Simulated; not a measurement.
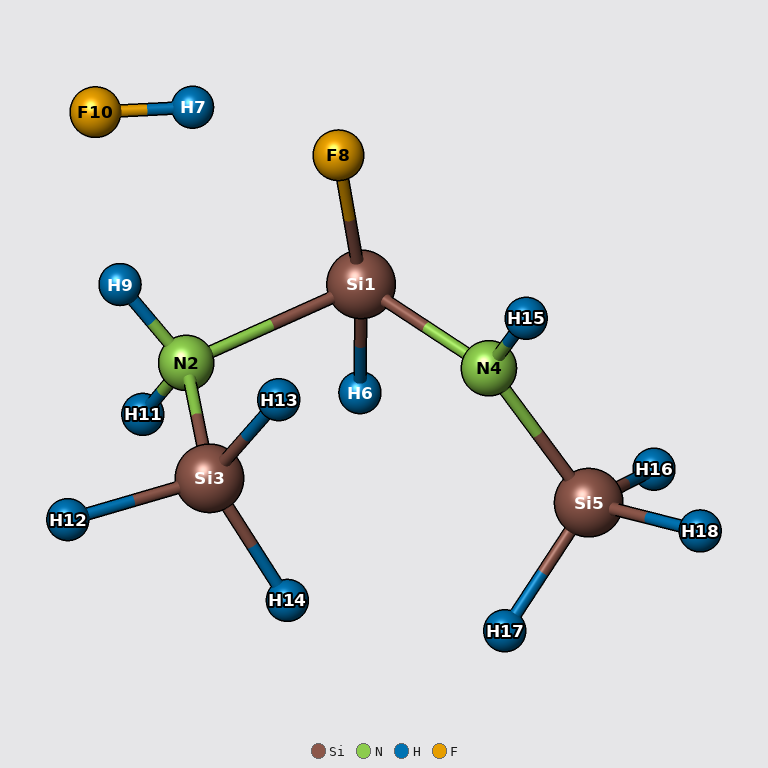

The species is neutral and a spin doublet. Sticks follow a distance rule. Harmonic vibrations computed with UKS PBE0-D4/def2-TZVP at a stationary point of the same level.

Is this a minimum or a saddle point?

A minimum: no imaginary frequency, and the lowest mode lies at 35 cm⁻¹.

List the wavenumbers.

48 modes: 35, 49, 82, 118, 137, 137, 160, 207, 235, 248, 341, 351, 426, 521, 532, 569, 623, 682, 693, 716, 723, 760, 779, 860, 901, 907, 915, 927, 938, 949, 954, 962, 985, 1060, 1153, 1191, 1586, 1803, 2211, 2212, 2220, 2240, 2288, 2309, 3354, 3490, 3548, 3613 cm⁻¹.

The PBE0-D4/def2-TZVP vibrational analysis behind this (18 atoms in its input) needed 4.7 min of wall time on one NVIDIA H100 GPU, with 4 threads of AMD EPYC 7R13. The host and GPU were shared, and the program was a development build.
